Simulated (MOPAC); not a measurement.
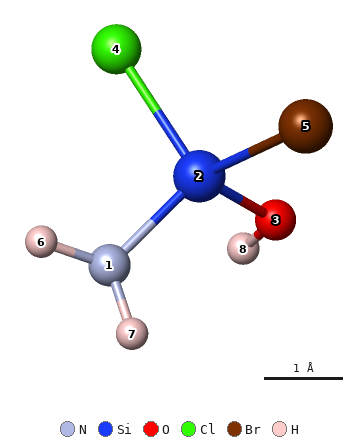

Figure 1. The starting structure (ball-and-stick view, seen at a tilt; atoms are numbered from 1 in the order of the input).

**SiNH$_{3}$BrClO: geometry relaxation (part 1 of 3)**

SiNH$_{3}$BrClO, SMILES N[Si](O)(Cl)Br, computed with PM6-DH2, closed shell, dispersion DH2 (MOPAC 23.2.5).

The atoms were displaced at random from an optimised geometry.

## The input (calc.mop)
```
PM6-DH2 MULLIK GNORM=0.01 DISP SINGLET BONDS CYCLES=300 AUX(PRECISION=6) T=10M THREADS=1
PM6-DH2 optimise

N      0.116562     0.995295     0.715061
Si    -0.152240    -0.251095    -0.395869
O      0.824493    -1.508975    -0.122385
Cl    -2.136525    -0.741537    -0.188194
Br     0.213490     0.254480    -2.512275
H     -0.626084     1.651371     0.921252
H      1.021642     1.439732     0.761712
H      0.837908    -1.862417     0.774687
```

Launched with:
```bash
mopac calc.mop
```

## Output
```
MOPAC v23.2.5
PM6-DH2 CALCULATION RESULTS

 *  PM6-DH2    - CORRECT DISPERSION AND HYDROGEN BOND TERMS USING PM6-DH2
 *  SINGLET    - SPIN STATE DEFINED AS A SINGLET
 *  THREADS=1  - MULTI-THREADING NOT USED
 *  CYCLES=    - DO A MAXIMUM OF 300 STEPS
 *  GNORM      - EXIT WHEN GRADIENT NORM DROPS BELOW 0.010
 *  AUX        - OUTPUT AUXILIARY INFORMATION
 *  DISP       - PRINT DISPERSION AND HYDROGEN BOND ENERGIES
 *  BONDS      - FINAL BOND-ORDER MATRIX TO BE PRINTED
 *  MULLIK     - THE MULLIKEN ANALYSIS TO BE PERFORMED
PM6-DH2 MULLIK GNORM=0.01 DISP SINGLET BONDS CYCLES=300 AUX(PRECISION=6) T=10M THREADS=1
 PM6-DH2 optimise

   ATOM   CHEMICAL          X               Y               Z
  NUMBER   SYMBOL      (ANGSTROMS)     (ANGSTROMS)     (ANGSTROMS)

     1       N          0.11656200  *   0.99529500  *   0.71506100  *
     2      Si         -0.15224000  *  -0.25109500  *  -0.39586900  *
     3       O          0.82449300  *  -1.50897500  *  -0.12238500  *
     4      Cl         -2.13652500  *  -0.74153700  *  -0.18819400  *
     5      Br          0.21349000  *   0.25448000  *  -2.51227500  *
     6       H         -0.62608400  *   1.65137100  *   0.92125200  *
     7       H          1.02164200  *   1.43973200  *   0.76171200  *
     8       H          0.83790800  *  -1.86241700  *   0.77468700  *

          CARTESIAN COORDINATES

    NO.       ATOM           X           Y           Z

     1         N          0.1166      0.9953      0.7151
     2        Si         -0.1522     -0.2511     -0.3959
     3         O          0.8245     -1.5090     -0.1224
     4        Cl         -2.1365     -0.7415     -0.1882
     5        Br          0.2135      0.2545     -2.5123
     6         H         -0.6261      1.6514      0.9213
     7         H          1.0216      1.4397      0.7617
     8         H          0.8379     -1.8624      0.7747

           Empirical Formula: H3 N O Si Cl Br  =     8 atoms

      MOLECULAR POINT GROUP   :   C1

 SINGLET STATE CALCULATION

      RHF CALCULATION, NO. OF DOUBLY OCCUPIED LEVELS = 16

          Geometry optimization using EF

          *********************************************
          *                                           *
          *                 WARNING                   *
          *                                           *
          *********************************************

          Dispersion parameters missing for Silicon

          *********************************************
          *                                           *
          *              END OF WARNING               *
          *                                           *
          *********************************************

          DIAGONAL MATRIX USED AS START HESSIAN
```

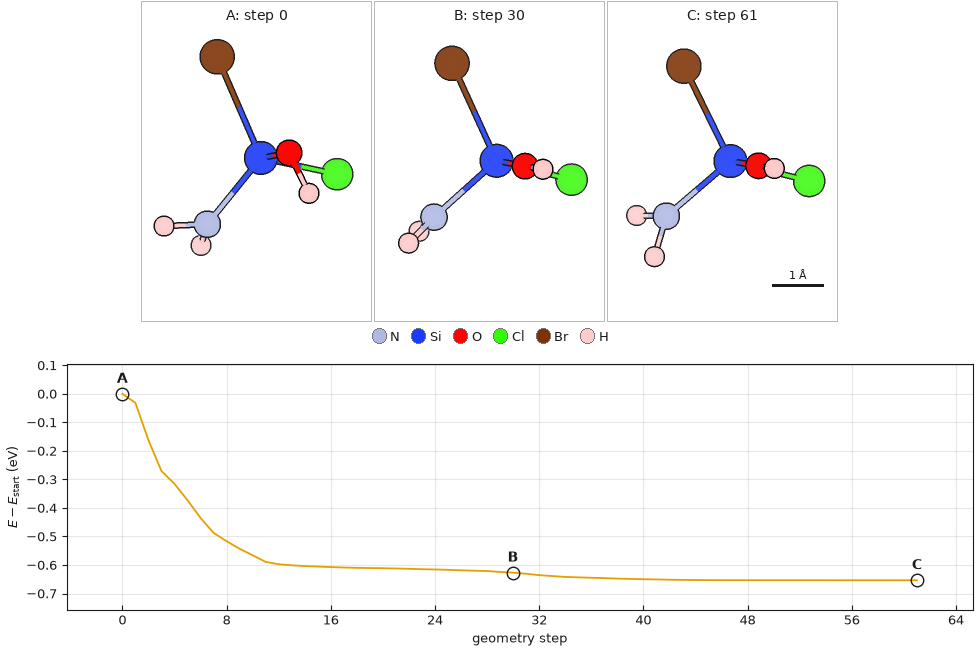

Figure 2. Frames of the relaxation (ball-and-stick view, seen at a tilt) above the curves, on which the letters mark them (steps are counted from 0).

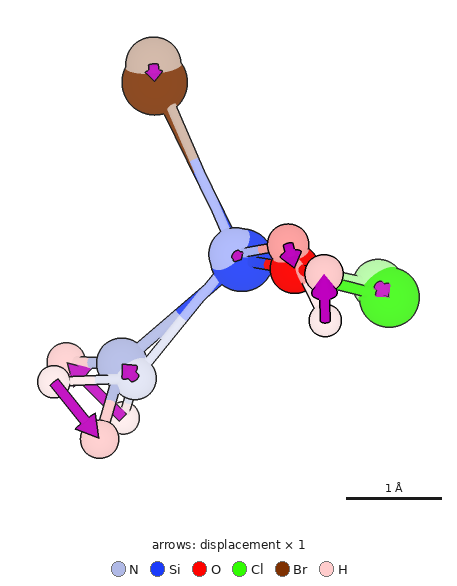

Figure 3. Start (faint) and end (solid) with the displacements as pink arrows, at true length (ball-and-stick view, seen at a tilt). The two geometries are laid on each other by the best rigid fit. The atom that moves furthest after the best rigid fit is H6 (0.84 Å). Largest moves by element: H 0.84 Å, O 0.29 Å, N 0.24 Å, Cl 0.20 Å, Br 0.19 Å, Si 0.11 Å. Among the contacts that change: Si2–Br5 2.206 → 2.120 Å, O3–H8 0.964 → 0.896 Å, Si2–O3 1.616 → 1.558 Å, Si2–Cl4 2.055 → 2.006 Å. Among the angles that change: Si2–O3–H8 116.8° → 179.3°, N1–Si2–Br5 115.8° → 102.6°, O3–Si2–Br5 103.9° → 112.0°. Over 61 geometry steps the energy falls by 0.653 eV. Largest force component: 1.7 eV/Å at the start, 0.00026 eV/Å at the end. (Atoms are counted from 1 in the order of the input.)

```
 CYCLE:     1 TIME:   0.008 TIME LEFT: 10.00M  GRAD.:    70.935 HEAT: -155.6145
 CYCLE:     2 TIME:   0.000 TIME LEFT: 10.00M  GRAD.:   100.146 HEAT: -156.3446
 CYCLE:     3 TIME:   0.000 TIME LEFT: 10.00M  GRAD.:   100.290 HEAT: -159.3616
 CYCLE:     4 TIME:   0.008 TIME LEFT: 10.00M  GRAD.:    49.007 HEAT: -161.8512
 CYCLE:     5 TIME:   0.000 TIME LEFT: 10.00M  GRAD.:    45.559 HEAT: -162.8936
 CYCLE:     6 TIME:   0.008 TIME LEFT: 10.00M  GRAD.:    37.470 HEAT: -164.2115
 CYCLE:     7 TIME:   0.000 TIME LEFT: 10.00M  GRAD.:    24.037 HEAT: -165.6468
 CYCLE:     8 TIME:   0.000 TIME LEFT: 10.00M  GRAD.:    20.628 HEAT: -166.8507
 CYCLE:     9 TIME:   0.008 TIME LEFT: 10.00M  GRAD.:    31.858 HEAT: -167.5243
 CYCLE:    10 TIME:   0.000 TIME LEFT: 10.00M  GRAD.:    18.315 HEAT: -168.1365
 CYCLE:    11 TIME:   0.008 TIME LEFT: 10.00M  GRAD.:    13.644 HEAT: -168.6615
 CYCLE:    12 TIME:   0.000 TIME LEFT: 10.00M  GRAD.:    10.979 HEAT: -169.1985
 CYCLE:    13 TIME:   0.000 TIME LEFT: 10.00M  GRAD.:     9.810 HEAT: -169.3877
 CYCLE:    14 TIME:   0.008 TIME LEFT: 10.00M  GRAD.:     6.092 HEAT: -169.4722
 CYCLE:    15 TIME:   0.000 TIME LEFT: 10.00M  GRAD.:     4.997 HEAT: -169.5357
 CYCLE:    16 TIME:   0.000 TIME LEFT: 10.00M  GRAD.:     4.749 HEAT: -169.5756
 CYCLE:    17 TIME:   0.008 TIME LEFT: 10.00M  GRAD.:     5.874 HEAT: -169.6160
 CYCLE:    18 TIME:   0.000 TIME LEFT: 10.00M  GRAD.:     3.481 HEAT: -169.6523
 CYCLE:    19 TIME:   0.000 TIME LEFT: 10.00M  GRAD.:     2.482 HEAT: -169.6786
 CYCLE:    20 TIME:   0.000 TIME LEFT: 10.00M  GRAD.:     2.086 HEAT: -169.6938
 CYCLE:    21 TIME:   0.008 TIME LEFT: 10.00M  GRAD.:     2.182 HEAT: -169.7074
 CYCLE:    22 TIME:   0.000 TIME LEFT: 10.00M  GRAD.:     2.817 HEAT: -169.7313
 CYCLE:    23 TIME:   0.000 TIME LEFT: 10.00M  GRAD.:     3.118 HEAT: -169.7570
 CYCLE:    24 TIME:   0.008 TIME LEFT: 10.00M  GRAD.:     4.784 HEAT: -169.7887
 CYCLE:    25 TIME:   0.000 TIME LEFT: 10.00M  GRAD.:     3.111 HEAT: -169.8117
 CYCLE:    26 TIME:   0.000 TIME LEFT: 10.00M  GRAD.:     3.201 HEAT: -169.8381
 CYCLE:    27 TIME:   0.008 TIME LEFT: 10.00M  GRAD.:     2.846 HEAT: -169.8778
 CYCLE:    28 TIME:   0.000 TIME LEFT: 10.00M  GRAD.:     5.961 HEAT: -169.9102
 CYCLE:    29 TIME:   0.000 TIME LEFT: 10.00M  GRAD.:     4.418 HEAT: -169.9348
 CYCLE:    30 TIME:   0.008 TIME LEFT: 10.00M  GRAD.:     5.895 HEAT: -170.0104
 CYCLE:    31 TIME:   0.000 TIME LEFT: 10.00M  GRAD.:     6.970 HEAT: -170.0659
 CYCLE:    32 TIME:   0.000 TIME LEFT: 10.00M  GRAD.:     5.793 HEAT: -170.1568
 CYCLE:    33 TIME:   0.008 TIME LEFT: 10.00M  GRAD.:    12.254 HEAT: -170.2694
 CYCLE:    34 TIME:   0.000 TIME LEFT: 10.00M  GRAD.:     7.890 HEAT: -170.3417
 CYCLE:    35 TIME:   0.008 TIME LEFT: 10.00M  GRAD.:     3.766 HEAT: -170.4117
 CYCLE:    36 TIME:   0.000 TIME LEFT: 10.00M  GRAD.:     6.921 HEAT: -170.4483
 CYCLE:    37 TIME:   0.000 TIME LEFT: 10.00M  GRAD.:     3.438 HEAT: -170.4789
 CYCLE:    38 TIME:   0.008 TIME LEFT: 10.00M  GRAD.:     2.541 HEAT: -170.5084
 CYCLE:    39 TIME:   0.000 TIME LEFT: 10.00M  GRAD.:     3.452 HEAT: -170.5488
 CYCLE:    40 TIME:   0.000 TIME LEFT: 10.00M  GRAD.:     4.986 HEAT: -170.5722
 CYCLE:    41 TIME:   0.000 TIME LEFT: 10.00M  GRAD.:     4.002 HEAT: -170.5981
 CYCLE:    42 TIME:   0.008 TIME LEFT: 10.00M  GRAD.:     7.327 HEAT: -170.6144
 CYCLE:    43 TIME:   0.000 TIME LEFT: 10.00M  GRAD.:     2.139 HEAT: -170.6391
 CYCLE:    44 TIME:   0.000 TIME LEFT: 10.00M  GRAD.:     1.654 HEAT: -170.6515
 CYCLE:    45 TIME:   0.008 TIME LEFT: 10.00M  GRAD.:     2.192 HEAT: -170.6639
 CYCLE:    46 TIME:   0.000 TIME LEFT: 10.00M  GRAD.:     1.835 HEAT: -170.6702
 CYCLE:    47 TIME:   0.008 TIME LEFT: 10.00M  GRAD.:     1.007 HEAT: -170.6739
 CYCLE:    48 TIME:   0.000 TIME LEFT: 10.00M  GRAD.:     0.708 HEAT: -170.6763
 CYCLE:    49 TIME:   0.000 TIME LEFT: 10.00M  GRAD.:     0.785 HEAT: -170.6771
 CYCLE:    50 TIME:   0.000 TIME LEFT: 10.00M  GRAD.:     0.685 HEAT: -170.6778
 CYCLE:    51 TIME:   0.008 TIME LEFT: 10.00M  GRAD.:     0.635 HEAT: -170.6795
 CYCLE:    52 TIME:   0.000 TIME LEFT: 10.00M  GRAD.:     0.560 HEAT: -170.6801
 CYCLE:    53 TIME:   0.000 TIME LEFT: 10.00M  GRAD.:     0.647 HEAT: -170.6808
 CYCLE:    54 TIME:   0.008 TIME LEFT: 10.00M  GRAD.:     0.429 HEAT: -170.6812
 CYCLE:    55 TIME:   0.000 TIME LEFT: 10.00M  GRAD.:     0.412 HEAT: -170.6817
 CYCLE:    56 TIME:   0.000 TIME LEFT: 10.00M  GRAD.:     0.177 HEAT: -170.6820
 CYCLE:    57 TIME:   0.008 TIME LEFT: 10.00M  GRAD.:     0.188 HEAT: -170.6820
 CYCLE:    58 TIME:   0.000 TIME LEFT: 10.00M  GRAD.:     0.192 HEAT: -170.6821
 CYCLE:    59 TIME:   0.000 TIME LEFT: 10.00M  GRAD.:     0.113 HEAT: -170.6821
 CYCLE:    60 TIME:   0.008 TIME LEFT: 10.00M  GRAD.:     0.050 HEAT: -170.6821
 CYCLE:    61 TIME:   0.000 TIME LEFT: 10.00M  GRAD.:     0.027 HEAT: -170.6822
 CYCLE:    62 TIME:   0.000 TIME LEFT: 10.00M  GRAD.:     0.009 HEAT: -170.6822

     GRADIENT =  0.00889 IS LESS THAN CUTOFF =  0.01000

 -------------------------------------------------------------------------------
 PM6-DH2 MULLIK GNORM=0.01 DISP SINGLET BONDS CYCLES=300 AUX(PRECISION=6) T=10M THREADS=1
 PM6-DH2 optimise

     GEOMETRY OPTIMISED USING EIGENVECTOR FOLLOWING (EF).
     SCF FIELD WAS ACHIEVED

                              PM6-DH2 CALCULATION

          FINAL HEAT OF FORMATION =       -170.68216 KCAL/MOL =    -714.13415 KJ/MOL

          TOTAL ENERGY            =     -24740.78102 KCAL/MOL = ELECTRONIC ENERGY + CORE-CORE REPULSION
          ENERGY OF ATOMS         =      24570.92009 KCAL/MOL
                              SUM =       -169.86093 KCAL/MOL
          DISPERSION ENERGY       =         -0.82123 KCAL/MOL
                              SUM =       -170.68216 KCAL/MOL = FINAL HEAT OF FORMATION

          TOTAL ENERGY            =      -1072.86181 EV
          ELECTRONIC ENERGY       =      -3099.47804 EV
          CORE-CORE REPULSION     =       2026.61623 EV
          COSMO AREA              =        133.17 SQUARE ANGSTROMS
          COSMO VOLUME            =        124.53 CUBIC ANGSTROMS

          GRADIENT NORM           =          0.00889          =       0.00314 PER ATOM
          IONIZATION POTENTIAL    =          9.837699 EV
          HOMO LUMO ENERGIES (EV) =         -9.838 -0.064
          NO. OF FILLED LEVELS    =         16
          MOLECULAR WEIGHT        =        176.4723         POINT GROUP:  C1

          MOLECULAR DIMENSIONS (Angstroms)

            Atom       Atom       Distance
            H     8    H     6     4.42168
            H     7   Br     5     3.81958
           Br     5   Cl     4     2.93786

          SCF CALCULATIONS        =         65

          WALL-CLOCK TIME         =      0.172 SECONDS
          COMPUTATION TIME        =      0.167 SECONDS

   ATOM   CHEMICAL          X               Y               Z
  NUMBER   SYMBOL      (ANGSTROMS)     (ANGSTROMS)     (ANGSTROMS)

     1       N          0.17636020  *   1.10223803  *   0.46008844  *
     2      Si         -0.20067608  *  -0.28090913  *  -0.42324062  *
     3       O          0.67402924  *  -1.49244470  *   0.01770169  *
     4      Cl         -2.10484860  *  -0.84337466  *  -0.13593620  *
     5      Br          0.21203011  *   0.31515175  *  -2.41514709  *
     6       H         -0.17992581  *   2.02230967  *   0.21909341  *
     7       H          0.68473519  *   1.14579770  *   1.33153234  *
     8       H          1.18603093  *  -2.18279237  *   0.26913725  *

                             CARTESIAN COORDINATES

   1    N        0.176360201     1.102238032     0.460088442
   2   Si       -0.200676085    -0.280909134    -0.423240622
   3    O        0.674029238    -1.492444700     0.017701685
   4   Cl       -2.104848599    -0.843374663    -0.135936200
   5   Br        0.212030110     0.315151747    -2.415147087
   6    H       -0.179925808     2.022309671     0.219093406
   7    H        0.684735190     1.145797699     1.331532343
   8    H        1.186030929    -2.182792372     0.269137246

           Empirical Formula: H3 N O Si Cl Br  =     8 atoms

      MOLECULAR POINT GROUP   :   C1

                  EIGENVALUES
 -31.08754 -30.84459 -27.53546 -25.68836 -21.43279 -17.35889 -16.37506 -15.07103
 -14.73682 -13.54092 -12.22596 -11.73519 -11.37732 -11.04627 -10.57425  -9.83770
  -0.06373   0.55325   0.77271   1.65221   1.77101   1.88179   2.06159   2.96104
   3.94891   5.94099   6.11623   6.73361  88.98558  89.05509  89.06650  89.30059
  89.30292 113.99638 113.99988 114.06060 114.07679 114.09496

              NET ATOMIC CHARGES AND DIPOLE CONTRIBUTIONS

  ATOM NO.   TYPE          CHARGE      No. of ELECS.   s-Pop       p-Pop       d-Pop
    1          N          -0.521026        5.5210     1.46613     4.05489
    2         Si           0.386634        3.6134     0.90662     1.33727     1.36948
    3          O          -0.453629        6.4536     1.53724     4.91639
    4         Cl          -0.129768        7.1298     1.99119     5.13576     0.00281
    5         Br          -0.144170        7.1442     1.94831     5.19154     0.00431
    6          H           0.256628        0.7434     0.74337
    7          H           0.244538        0.7555     0.75546
    8          H           0.360794        0.6392     0.63921
 DIPOLE           X         Y         Z       TOTAL
 POINT-CHG.     1.520     0.335     2.082     2.599
 HYBRID         0.387     0.067     0.032     0.394
 SUM            1.907     0.402     2.114     2.875

          ATOMIC ORBITAL ELECTRON POPULATIONS

     Atom    s        px        py        pz      x^2-y^2     xz        z^2       yz        xy
    1  N   1.46613   1.51767   1.21828   1.31895
    2 Si   0.90662   0.46978   0.41724   0.45024   0.28945   0.20381   0.27447   0.29095   0.31081
    3  O   1.53724   1.64650   1.52529   1.74460
    4 Cl   1.99119   1.44224   1.84272   1.85080   0.00090   0.00051   0.00045   0.00014   0.00082
    5 Br   1.94831   1.86223   1.84043   1.48888   0.00018   0.00087   0.00183   0.00126   0.00018
    6  H   0.74337
    7  H   0.75546
    8  H   0.63921

          BONDING CONTRIBUTION OF EACH M.O.

  1.4326  1.5266  0.3805  0.1471  1.6675  1.9341  1.7681  0.9552  0.9089  1.4385
  1.0439  0.6727  0.7739  0.7690  0.3446  0.5928 -2.1188 -0.7983 -0.7960 -1.0849
 -0.9001 -1.1395 -1.3218 -1.4978 -1.5311 -1.7444 -1.5973 -1.8034 -0.0037 -0.0025
 -0.0023 -0.0002 -0.0007 -0.0024 -0.0014 -0.0020 -0.0027 -0.0045

            (VALENCIES)   BOND ORDERS

     1  N     (3.243)     2 Si 1.382     7  H 0.901     6  H 0.890     5 Br 0.031     4 Cl 0.027

     2 Si     (5.346)     3  O 1.449     1  N 1.382     4 Cl 1.239     5 Br 1.206     6  H 0.034     7  H 0.026

     3  O     (2.357)     2 Si 1.449     8  H 0.849     5 Br 0.022     4 Cl 0.022

     4 Cl     (1.343)     2 Si 1.239     5 Br 0.046     1  N 0.027     3  O 0.022

     5 Br     (1.323)     2 Si 1.206     4 Cl 0.046     1  N 0.031     3  O 0.022

     6  H     (0.934)     1  N 0.890     2 Si 0.034

     7  H     (0.940)     1  N 0.901     2 Si 0.026

     8  H     (0.870)     3  O 0.849

           MULLIKEN POPULATION ANALYSIS

        MULLIKEN POPULATIONS AND CHARGES

      NO.  ATOM   POPULATION      CHARGE
        1    N     5.761091     -0.761091
        2   Si     3.222771      0.777229
        3    O     6.557421     -0.557421
        4   Cl     7.230265     -0.230265
        5   Br     7.197809     -0.197809
        6    H     0.705266      0.294734
        7    H     0.717375      0.282625
        8    H     0.608002      0.391998

 *                    *
 * JOB ENDED NORMALLY *
 *                    *

 TOTAL JOB TIME:             0.17 SECONDS

 == MOPAC DONE ==
```

## Trajectory as extended XYZ (Å, eV, eV/Å), 58 of the 62 frames kept, from step=0 to step=61
```
8
Properties=species:S:1:pos:R:3:forces:R:3 step=0 energy=-6.74808
N     0.1166    0.9953    0.7151    0.1349   0.1694  -0.7891
Si   -0.1522   -0.2511   -0.3959   -1.4975   0.4211  -1.7390
O     0.8245   -1.5090   -0.1224   -0.1513  -0.2183   0.8075
Cl   -2.1365   -0.7415   -0.1882    0.7853   0.0250   0.1121
Br    0.2135    0.2545   -2.5123    0.0360  -0.0230   0.9670
H    -0.6261    1.6514    0.9213   -0.0477   0.1257   0.2875
H     1.0216    1.4397    0.7617    0.1629   0.1395   0.4088
H     0.8379   -1.8624    0.7747    0.5774  -0.6395  -0.0548
8
Properties=species:S:1:pos:R:3:forces:R:3 step=1 energy=-6.77974
N     0.1248    0.9943    0.6514   -0.6073   0.0532  -1.2365
Si   -0.1809   -0.2398   -0.5471    0.4848  -0.4867   3.1096
O     0.8236   -1.5241   -0.0748   -1.2149   1.2952  -0.7648
Cl   -2.1156   -0.7441   -0.1661    0.2881  -0.0407  -0.0955
Br    0.2114    0.2591   -2.4377    0.3795   0.4242  -1.2572
H    -0.6255    1.6544    0.9488    0.5024  -0.5630  -0.1673
H     1.0267    1.4429    0.7958   -0.1396  -0.2540   0.0702
H     0.8513   -1.8905    0.7643    0.3071  -0.4282   0.3416
8
Properties=species:S:1:pos:R:3:forces:R:3 step=2 energy=-6.91057
N     0.1215    0.9852    0.5551    0.2198   3.0738   1.7308
Si   -0.1906   -0.2522   -0.4583   -0.0314  -1.4148  -0.9776
O     0.8057   -1.5122   -0.0941   -0.6258   0.1626   0.5551
Cl   -2.1058   -0.7464   -0.1704   -0.1457  -0.1997   0.0935
Br    0.2182    0.2720   -2.4446    0.1505   0.1335  -0.1807
H    -0.6192    1.6408    0.9607    0.6298  -0.8775  -0.5209
H     1.0276    1.4352    0.8263   -0.5458  -0.6628  -0.2958
H     0.8598   -1.9178    0.7754    0.3486  -0.2151  -0.4044
```
